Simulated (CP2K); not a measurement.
# A workflow on C2H6OSi (SMILES C[SiH2]C=O)

Wanted: a geometry optimisation (AM1), then vibrational wavenumbers, then a transition-state search of C2H6OSi. 

Program for the calculation: CP2K 2026.2.

2 further runs of the same task are left out: 2 set aside as unsound or not needed.

### Step 1. The molecule

C2H6OSi: 10 atoms, total charge 0, spin state singlet. SMILES: `C[SiH2]C=O`. All atoms were displaced at random from a relaxed shape. The run starts from this shape.

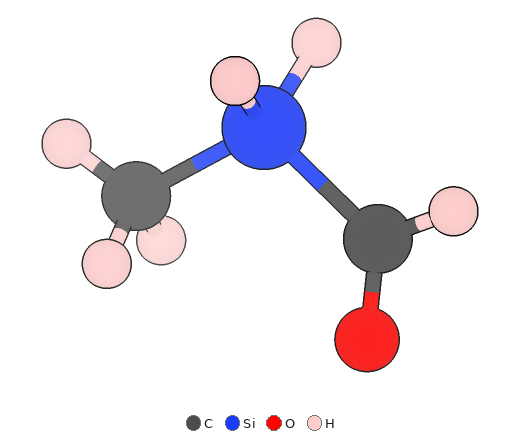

Viewed from a chosen angle; carbon dark grey, silicon blue, oxygen red, hydrogen pink.

### Step 2. A geometry optimisation at AM1 (run 1)

The input, molecule.xyz:

```xyz
10

C     -0.961405    -0.561942    -0.928049
Si    -0.299642     0.228740     0.674169
C      1.583878     0.540754     0.490436
O      2.241320     0.253223    -0.522915
H     -0.417088    -1.484828    -1.121681
H     -0.717084     0.103171    -1.831365
H     -1.995240    -0.790524    -0.961868
H     -0.469425    -0.712250     1.844401
H     -0.874238     1.538532     0.950812
H      2.092404     0.939637     1.358397
```

The input, molecule.inp:

```
&global
  project_name molecule
  run_type GEO_OPT
  print_level LOW
&end global
&force_eval
  method QUICKSTEP
  &dft
    # Quickstep
    &qs
      method AM1
      eps_default 1.0E-10
      &se
        &coulomb
          cutoff [angstrom] 50
          rc_range [angstrom] 0
        &end coulomb
        &exchange
          cutoff [angstrom] 50
          rc_range [angstrom] 0
        &end exchange
      &end se
    &end qs
    # cluster boundary conditions
    &poisson
      periodic NONE
      poisson_solver ANALYTIC
    &end poisson
    # SCF settings
    &scf
      scf_guess ATOMIC
      eps_scf 1.0E-07
      max_scf 80
      &diagonalization
        algorithm STANDARD
      &end diagonalization
      &mixing
        method DIRECT_P_MIXING
        alpha 0.4
      &end mixing
    &end scf
    &print
      &moments
        periodic F
        reference COM
        max_moment 1
      &end moments
      &mulliken OFF
      &end mulliken
      &hirshfeld OFF
      &end hirshfeld
    &end print
  &end dft
  # structure
  &subsys
    # vacuum box
    &cell
      abc 12.2 11 11.7
      periodic NONE
    &end cell
    &topology
      coord_file_name molecule.xyz
      coord_file_format XYZ
      &center_coordinates
      &end center_coordinates
    &end topology
  &end subsys
&end force_eval
&motion
  &geo_opt
    optimizer LBFGS
    max_iter 100
    max_force 1.0E-04
    rms_force 6.7E-05
  &end geo_opt
  # extra output
  &print
    &trajectory
      &each
        geo_opt 1
      &end each
    &end trajectory
    &forces ON
      &each
        geo_opt 1
      &end each
    &end forces
    &restart OFF
    &end restart
    &restart_history OFF
    &end restart_history
  &end print
&end motion
```

Command:

```console
OMP_NUM_THREADS=1 cp2k.psmp -i molecule.inp > molecule.out 2>&1
```

Standard output:

```text
CP2K| version string:                                       CP2K version 2026.2
 CP2K| Input file name                                              molecule.inp

 GLOBAL| Basis set file name                                           BASIS_SET
 GLOBAL| Potential file name                                           POTENTIAL
 GLOBAL| Coordinate file name                                       molecule.xyz
 GLOBAL| Method name                                                        CP2K
 GLOBAL| Project name                                                   molecule
 GLOBAL| Run type                                                        GEO_OPT
 GLOBAL| FFT library                                                       FFTW3
 GLOBAL| Diagonalization library                                       ScaLAPACK
 GLOBAL| Global print level                                                  LOW
 GLOBAL| Total number of message passing processes                             1
 GLOBAL| Number of threads for this process                                    1
 GLOBAL| CPU model name                                                  UNKNOWN

 GENERATE|  Preliminary Number of Bonds generated:                             0
 GENERATE|  Achieved consistency in connectivity generation.

                                   2008 - 2015

 SEMIEMPIRICAL|                             Coulomb Integral cutoff/taper values
 SEMIEMPIRICAL| Cutoff [a.u.]                                             94.486
 SEMIEMPIRICAL| Taper  [a.u.]                                             94.486
 SEMIEMPIRICAL| Range  [a.u.]                                              0.000

 SEMIEMPIRICAL|                            Exchange Integral cutoff/taper values
 SEMIEMPIRICAL| Cutoff [a.u.]                                             94.486
 SEMIEMPIRICAL| Taper  [a.u.]                                             94.486
 SEMIEMPIRICAL| Range  [a.u.]                                              0.000

 TOTAL NUMBERS AND MAXIMUM NUMBERS

  Total number of            - Atomic kinds:                                   4
                             - Atoms:                                         10
                             - Shell sets:                                    14
                             - Shells:                                        14
                             - Primitive Cartesian functions:                 84
                             - Cartesian basis functions:                     22
                             - Spherical basis functions:                     22

  Maximum angular momentum of the orbital basis functions:                     1

 SCF PARAMETERS         Density guess:                                    ATOMIC
                        --------------------------------------------------------
                        max_scf:                                              80
                        max_scf_history:                                       0
                        max_diis:                                              4
                        --------------------------------------------------------
                        eps_scf:                                        1.00E-07
                        eps_scf_history:                                0.00E+00
                        eps_diis:                                       1.00E-01
                        eps_eigval:                                     1.00E-05
                        --------------------------------------------------------
                        level_shift [a.u.]:                             0.000000
                        --------------------------------------------------------
                        Mixing method:                           DIRECT_P_MIXING
                        --------------------------------------------------------
                        No outer SCF

 *******************************************************************************
 ***                     STARTING GEOMETRY OPTIMIZATION                      ***
 ***                                 L-BFGS                                  ***
 *******************************************************************************

 L-BFGS| RUNNING THE L-BFGS-B CODE
 L-BFGS| Machine precision = 2.220D-16

 L-BFGS| N =           30    M =            5
 L-BFGS| This problem is unconstrained.

 L-BFGS| At X0         0 variables are exactly at the bounds

 --------------------------
 OPTIMIZATION STEP:      1
 --------------------------

 Extrapolation method: initial_guess

 Number of electrons:                                                         24
 Number of occupied orbitals:                                                 12
 Number of molecular orbitals:                                                12

 Number of orbital functions:                                                 22
 Number of independent orbital functions:                                     22

 SCF WAVEFUNCTION OPTIMIZATION

[... 39 lines left out ...]
  Heat of formation [kcal/mol]:                               -41.19514993910950
[... 75 lines left out ...]
  Step     Update method      Time    Convergence         Total energy    Change
[... 62 lines left out ...]
 OPT| Convergence limit for maximum gradient                        0.0001000000
[... 80 lines left out ...]
 OPT| Convergence limit for maximum step size                       0.0030000000
[... 72 lines left out ...]
 SE_DIPOLE| Moment [a.u.]           0.69100648      -0.04613117      -0.53530521
[... 71 lines left out ...]
  *** SCF run converged in    20 steps ***
[... 38 lines left out ...]
 OPT| Maximum gradient is converged                                           NO
[... 110 lines left out ...]
  Total energy [eV]:                                         -742.78155482457794
[... 34 lines left out ...]
 OPT| Convergence limit for RMS gradient                            0.0000670000
[... 73 lines left out ...]
 OPT| Convergence limit for RMS step size                           0.0015000000
[... 58 lines left out ...]
 SE_DIPOLE| Derivative [a.u.]       0.00000000       0.00000000       0.00000000
[... 75 lines left out ...]
  Heat of formation [kcal/mol]:                               -46.49210865082728
[... 63 lines left out ...]
 OPT| Total energy [hartree]                                      -27.2970548753
[... 70 lines left out ...]
 SE_DIPOLE| Dipole type                                             non-periodic
[... 49 lines left out ...]
  Step     Update method      Time    Convergence         Total energy    Change
[... 57 lines left out ...]
 OPT| Convergence limit for maximum gradient                        0.0001000000
[... 71 lines left out ...]
 OPT| Convergence limit for maximum step size                       0.0030000000
[... 62 lines left out ...]
 SE_DIPOLE| Moment [a.u.]           0.68879428      -0.04678926      -0.47948681
[... 67 lines left out ...]
  *** SCF run converged in    16 steps ***
[... 38 lines left out ...]
 OPT| Maximum gradient is converged                                           NO
[... 75 lines left out ...]
 OPT| Maximum step size is converged                                          NO
[... 63 lines left out ...]
 SE_DIPOLE| Moment [Debye]          1.73214701      -0.11002541      -1.21723150
[... 72 lines left out ...]
  Total energy [eV]:                                         -742.80286239027566
[... 34 lines left out ...]
 OPT| Convergence limit for RMS gradient                            0.0000670000
[... 73 lines left out ...]
 OPT| Convergence limit for RMS step size                           0.0015000000
[... 63 lines left out ...]
 SE_DIPOLE| Derivative [a.u.]       0.00000000       0.00000000       0.00000000
[... 77 lines left out ...]
  Heat of formation [kcal/mol]:                               -46.88695104633405
[... 32 lines left out ...]
 OPT| RMS gradient is converged                                               NO
[... 74 lines left out ...]
 OPT| RMS step size is converged                                              NO
[... 79 lines left out ...]
  Step     Update method      Time    Convergence         Total energy    Change
[... 56 lines left out ...]
 OPT| Convergence limit for maximum gradient                        0.0001000000
[... 76 lines left out ...]
 OPT| Convergence limit for maximum step size                       0.0030000000
[... 62 lines left out ...]
 SE_DIPOLE| Moment [a.u.]           0.71063277      -0.02484300      -0.44429287
[... 67 lines left out ...]
  *** SCF run converged in    16 steps ***
[... 38 lines left out ...]
 OPT| Maximum gradient is converged                                           NO
[... 72 lines left out ...]
 OPT| Maximum step size is converged                                          NO
[... 59 lines left out ...]
 SE_DIPOLE| Moment [Debye]          1.81512292      -0.05640303      -1.11588329
[... 73 lines left out ...]
  Total energy [eV]:                                         -742.80581872077812
[... 34 lines left out ...]
 OPT| Convergence limit for RMS gradient                            0.0000670000
[... 70 lines left out ...]
 OPT| Convergence limit for RMS step size                           0.0015000000
[... 61 lines left out ...]
 SE_DIPOLE| Derivative [a.u.]       0.00000000       0.00000000       0.00000000
[... 1 line left out ...]
 ENERGY| Total FORCE_EVAL ( QS ) energy [hartree]            -27.297613439754535

 L-BFGS| At iterate   31    f= -2.72976D+01    |proj g|=  9.80706D-05

 OPT| **************************************************************************
 OPT| Step number                                                             31
 OPT| Optimization method                                                  LBFGS
 OPT| Total energy [hartree]                                      -27.2976134398
 OPT| Effective energy change [hartree]                            -0.0000002895
 OPT| Decrease in energy                                                     YES
 OPT| Used time [s]                                                        0.018
 OPT|
 OPT| Maximum step size                                             0.0005525248
 OPT| Convergence limit for maximum step size                       0.0030000000
 OPT| Maximum step size is converged                                         YES
 OPT|
 OPT| RMS step size                                                 0.0002652375
 OPT| Convergence limit for RMS step size                           0.0015000000
 OPT| RMS step size is converged                                             YES
 OPT|
 OPT| Maximum gradient                                              0.0000980706
 OPT| Convergence limit for maximum gradient                        0.0001000000
 OPT| Maximum gradient is converged                                          YES
 OPT|
 OPT| RMS gradient                                                  0.0000472262
 OPT| Convergence limit for RMS gradient                            0.0000670000
 OPT| RMS gradient is converged                                              YES
 OPT| **************************************************************************
 OPT| Estimated peak process memory after this step [MiB]                    139

 *******************************************************************************
 ***                    GEOMETRY OPTIMIZATION COMPLETED                      ***
 *******************************************************************************

 write_final_structure: Optimization converged, writing XYZ file gladly:
  molecule-FINAL-1_31.xyz

 write_final_structure: Optimization converged, writing CIF file gladly:
  molecule-FINAL-1_31.cif

 write_final_structure: Done!

                    Reevaluating energy at the minimum

 Extrapolation method: ASPC

 Number of electrons:                                                         24
 Number of occupied orbitals:                                                 12
 Number of molecular orbitals:                                                12

 Number of orbital functions:                                                 22
 Number of independent orbital functions:                                     22

 SCF WAVEFUNCTION OPTIMIZATION

  Step     Update method      Time    Convergence         Total energy    Change
  ------------------------------------------------------------------------------
     1 P_Mix/Diag. 0.40E+00    0.0     0.00054551       -27.2976126799 -2.73E+01
     2 P_Mix/Diag. 0.40E+00    0.0     0.00040487       -27.2976129031 -2.23E-07
     3 DIIS/Diag.  0.30E-04    0.0     0.00047399       -27.2976130696 -1.66E-07
     4 DIIS/Diag.  0.14E-04    0.0     0.00003574       -27.2976134346 -3.65E-07
     5 DIIS/Diag.  0.21E-04    0.0     0.00002282       -27.2976134288  5.84E-09
     6 DIIS/Diag.  0.17E-04    0.0     0.00010036       -27.2976134326 -3.84E-09
     7 DIIS/Diag.  0.14E-05    0.0     0.00000454       -27.2976134397 -7.09E-09
     8 DIIS/Diag.  0.91E-06    0.0     0.00000474       -27.2976134397 -2.78E-11
     9 DIIS/Diag.  0.44E-06    0.0     0.00000248       -27.2976134397 -1.57E-11
    10 DIIS/Diag.  0.23E-06    0.0     0.00000063       -27.2976134398 -4.47E-12
    11 DIIS/Diag.  0.17E-06    0.0     0.00000058       -27.2976134398 -6.25E-13
    12 DIIS/Diag.  0.14E-06    0.0     0.00000067       -27.2976134398 -4.76E-13
    13 DIIS/Diag.  0.10E-06    0.0     0.00000072       -27.2976134398 -2.42E-13
    14 DIIS/Diag.  0.99E-07    0.0     0.00000022       -27.2976134398  7.82E-14
    15 DIIS/Diag.  0.85E-07    0.0     0.00000016       -27.2976134398 -1.49E-13
    16 DIIS/Diag.  0.72E-07    0.0     0.00000010       -27.2976134398 -7.82E-14

  *** SCF run converged in    16 steps ***

  Core-core repulsion energy [eV]:                           1380.66555855058505
  Core Hamiltonian energy [eV]:                             -1159.62759271292771
  Two-electron integral energy [eV]:                        -1927.68760702941563
  Electronic energy [eV]:                                   -2123.47139622763598

  Total energy [eV]:                                         -742.80583767705059

  Atomic reference energy [eV]:                               740.77149001898590
  Heat of formation [kcal/mol]:                               -46.91317519243248

 SE_DIPOLE| Dipole type                                             non-periodic
 SE_DIPOLE| Moment [a.u.]           0.71543623      -0.02190898      -0.43926929
 SE_DIPOLE| Moment [Debye]          1.81845733      -0.05568707      -1.11651106
 SE_DIPOLE| Derivative [a.u.]       0.00000000       0.00000000       0.00000000

 ENERGY| Total FORCE_EVAL ( QS ) energy [hartree]            -27.297613439754528

 MEMORY| Estimated peak process memory [MiB]                                 139

 -------------------------------------------------------------------------------
 -                                                                             -
 -                                T I M I N G                                  -
 -                                                                             -
 -------------------------------------------------------------------------------
 SUBROUTINE                       CALLS  ASD         SELF TIME        TOTAL TIME
                                MAXIMUM       AVERAGE  MAXIMUM  AVERAGE  MAXIMUM
 CP2K                                 1  1.0    0.002    0.002    0.766    0.766
 cp_geo_opt                           1  2.0    0.000    0.000    0.760    0.760
 geoopt_lbfgs                         1  3.0    0.001    0.001    0.759    0.759
 cp_eval_at                          38  5.0    0.004    0.004    0.748    0.748
 cp_opt_gopt_step                    31  4.0    0.004    0.004    0.742    0.742
 qs_forces                           37  6.0    0.002    0.002    0.727    0.727
 qs_energies                         38  6.9    0.001    0.001    0.695    0.695
 scf_env_do_scf                      38  7.9    0.001    0.001    0.638    0.638
 scf_env_do_scf_inner_loop          696  9.0    0.021    0.021    0.637    0.637
 qs_scf_new_mos                     696 10.0    0.003    0.003    0.415    0.415
 calculate_dm_sparse                733 11.0    0.001    0.001    0.239    0.239
 cp_dbcsr_plus_fm_fm_t              733 12.0    0.004    0.004    0.238    0.238
 dbcsr_multiply_generic             733 13.0    0.016    0.016    0.192    0.192
 rebuild_ks_matrix                  733 10.8    0.001    0.001    0.169    0.169
 build_se_fock_matrix               733 11.8    0.004    0.004    0.168    0.168
 -------------------------------------------------------------------------------

 -------------------------------------------------------------------------------
```

It took 0.97 s on 1 thread of Arm Neoverse V2, shared host.

Steps, from the record of the run:

| step | energy from the first frame kept (eV) | largest force (eV/Å) |
| --- | --- | --- |
| 1 | 0.0000 | 2.0647 |
| 3 | -0.0470 | 0.5235 |
| 5 | -0.1065 | 0.3160 |
| 7 | -0.1144 | 0.2800 |
| 9 | -0.1168 | 0.1359 |
| 11 | -0.1199 | 0.0806 |
| 13 | -0.1221 | 0.0840 |
| 15 | -0.1253 | 0.3939 |
| 17 | -0.1268 | 0.0808 |
| 19 | -0.1284 | 0.0602 |
| 21 | -0.1296 | 0.0646 |
| 23 | -0.1303 | 0.0607 |
| 25 | -0.1305 | 0.0251 |
| 27 | -0.1306 | 0.0174 |
| 29 | -0.1307 | 0.0207 |
| 31 | -0.1307 | 0.0058 |
| 32 | -0.1307 | 0.0058 |

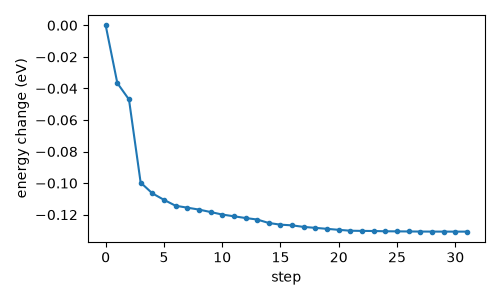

Energy along the run.

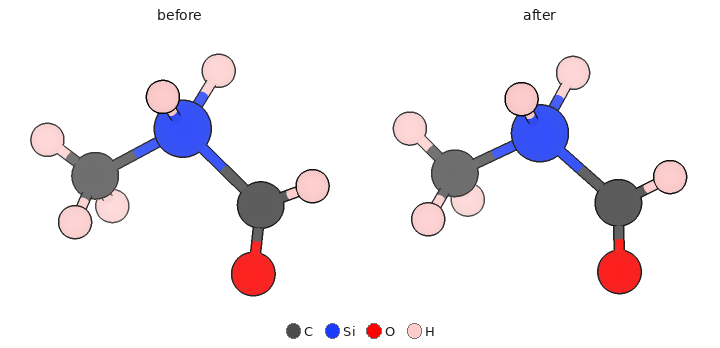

Before and after, at one scale.

After the run. Bond lengths: C1–Si2 1.810 Å, Si2–C3 1.850 Å, C3–O4 1.231 Å, C1–H5 1.116 Å, C1–H6 1.116 Å, C1–H7 1.116 Å, Si2–H8 1.463 Å, Si2–H9 1.464 Å, C3–H10 1.120 Å. Some angles: C1–Si2–C3 115.1°, Si2–C3–O4 127.8°, C1–Si2–H8 110.9°, C1–Si2–H9 110.6°, C3–Si2–H8 106.0°, C3–Si2–H9 106.1°, Si2–C1–H5 112.1°, Si2–C1–H6 111.9°, Si2–C1–H7 111.6°, Si2–C3–H10 113.9°.

(Part 1 of 3 ends here.)
